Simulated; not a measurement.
The input:

```
crystal:
  lattice:
    - [-3.5154168051, 3.5154168051, 2.7492929064]
    - [3.5154168051, -3.5154168051, 2.7492929064]
    - [3.5154168051, 3.5154168051, -2.7492929064]
  atoms:
    - { symbol: V, position: [0.0, 0.0, 0.0] }
    - { symbol: Sb, position: [0.5, 0.5, 0.0] }
    - { symbol: S, position: [0.7722179193, 0.7722179193, 0.5444358386] }
    - { symbol: S, position: [0.2277820807, 0.2277820807, 0.4555641614] }
    - { symbol: S, position: [0.7722179193, 0.2277820807, 0.0] }
    - { symbol: S, position: [0.2277820807, 0.7722179193, 0.0] }
basis:
  ecutwfc: 420
kpoints:
  mp_grid: { grid: [10, 10, 10] }
  band_path:
    path:
      - [[0.0, 0.0, 0.0], [0.0, 0.0, 0.5], [-0.5, 0.5, 0.5], [0.0, 0.0, 0.0], [0.40290736, 0.40290736, -0.40290736]]
      - [[-0.40290736, 0.59709264, 0.40290736], [-0.5, 0.5, 0.5]]
      - [[0.0, 0.0, 0.5], [0.25, 0.25, 0.25], [0.0, 0.5, 0.0], [0.0, 0.0, 0.0]]
    npoints: 14
hamiltonian:
  xc: pbe
scf:
  occupations: { method: gaussian, width: 0.1 }
  n_extra_bands: 15
output:
  forces: true
  stress: true
  eigenvalues: true
  populations: true
  dos: { projected: true, de: 0.02, nscf_kmesh: { grid: [12, 12, 12] } }
  bader: true
  write_density: true
  write_potential: true
  elf: true
  volumetric_format: npy
```

Launched with:
```bash
dft run input.yaml --threads 1 --pin off --max-ram 2560MiB --backend cpu --events-out ev --progress --plain --runs-dir out
```

Predict the main features of the band structure and density of states. The path is Γ–X–M–Γ–Z|Z0–M|X–P–N–Γ.

A metal: 3 bands cross the Fermi level along this path. At Γ the nearest levels lie 1.40 eV below and 0.75 eV above the Fermi level. The density of states at the Fermi level is about 3.4 per eV and cell (mean within 0.25 eV), or 0.57 per atom. By projected weight, the states within 0.3 eV of the Fermi level are S 3p (70 %) and V 3d (20 %).

The run has no spin polarisation, so a magnetic state may lie lower. The structure is an invented one, so it need not be a known or stable phase.

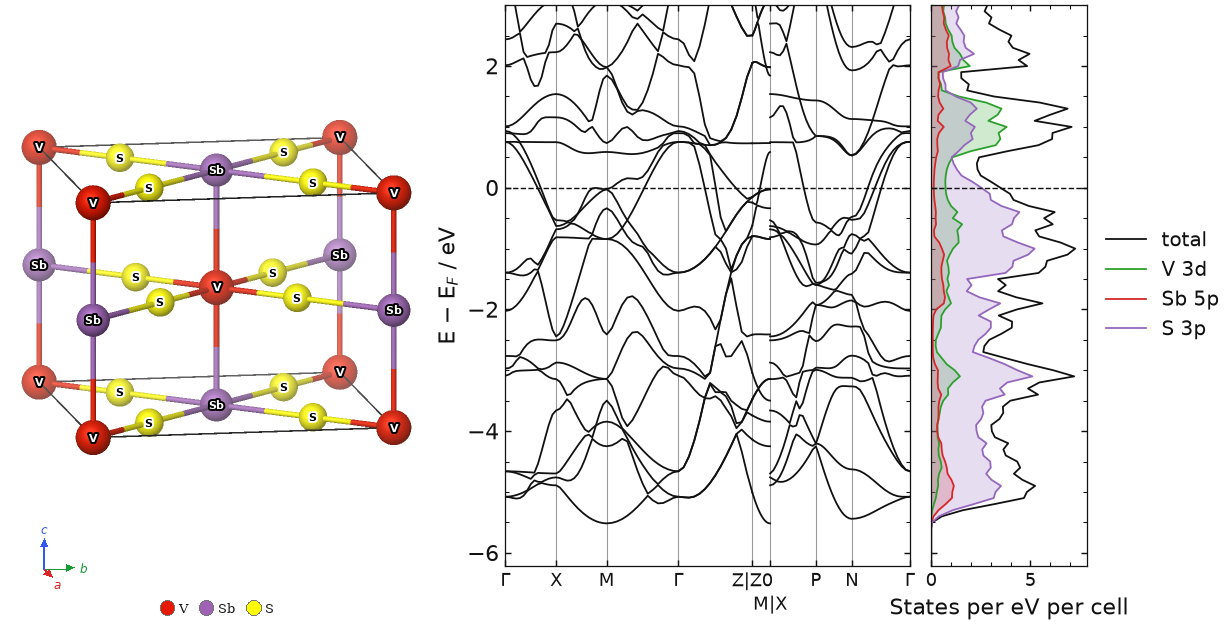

Band structure and density of states, beside the structure. Energies are counted from the Fermi level. The partial curves are projected on Löwdin-orthogonalised atomic shells.

Time and hardware: the PBE single point behind this (6 atoms in its input) needed 1.8 min (wall time) on one thread of Intel Xeon Platinum 8488C (Sapphire Rapids), with a peak memory of 0.92 GiB. The host was shared with other jobs. The program was a development build.
